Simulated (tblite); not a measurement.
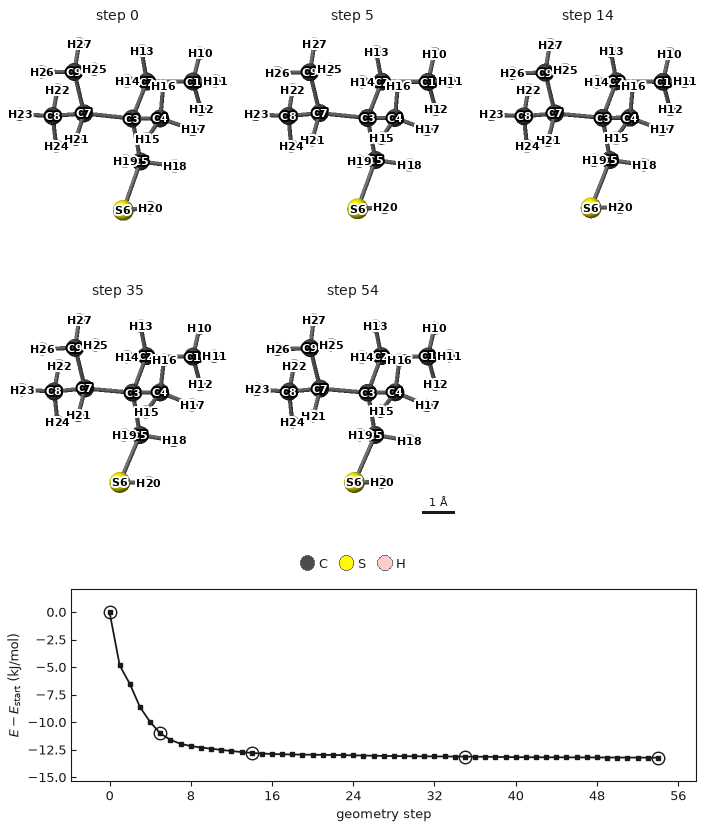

Frames of a relaxation of C8H18S, marked on the history of the run. Style: ball-and-stick. Shown at a tilt.

These are results of GFN2-xTB geometry optimisation, gas phase in tblite 0.8.0, not measurements. 

> What happens along the run?

After 54 geometry steps the energy has fallen by 13.2 kJ/mol. S6 moves most after the best rigid fit: 0.15 Å. Largest moves by element: S 0.15 Å, H 0.11 Å, C 0.05 Å. Some distances before and after: C4–H16 1.117 → 1.086 Å, C2–H13 1.115 → 1.091 Å, C3–C7 1.577 → 1.555 Å, C3–C4 1.555 → 1.536 Å. Bond angles that change, for instance: S6–C5–H19 106.9° → 104.5°, C9–C7–H21 105.2° → 107.2°. Cost: 0.81 s on 1 thread of Intel(R) Xeon(R) Processor, on a shared host. From step 0 to 5: S and H atoms move most (0.05 Å), energy −11.0 kJ/mol. From step 5 to 14: S6 moves most (0.06 Å), energy −1.77 kJ/mol. From step 14 to 35: H atoms move most (0.05 Å), energy −0.34 kJ/mol. From step 35 to 54: H20 moves most (0.06 Å), energy −0.09 kJ/mol.

| step | E − E(0), kJ/mol |
| --- | --- |
| 0 | 0.00 |
| 1 | -4.85 |
| 2 | -6.53 |
| 3 | -8.63 |
| 4 | -9.99 |
| 5 | -11.01 |
| 6 | -11.60 |
| 7 | -11.97 |
| 8 | -12.16 |
| 9 | -12.30 |
| 10 | -12.41 |
| 12 | -12.62 |
| 15 | -12.84 |
| 17 | -12.91 |
| 19 | -12.94 |
| 22 | -12.98 |
| 24 | -13.01 |
| 26 | -13.05 |
| 29 | -13.08 |
| 31 | -13.10 |
| 33 | -13.11 |
| 35 | -13.13 |
| 38 | -13.15 |
| 40 | -13.17 |
| 42 | -13.18 |
| 45 | -13.19 |
| 47 | -13.20 |
| 49 | -13.20 |
| 52 | -13.21 |
| 54 | -13.22 |
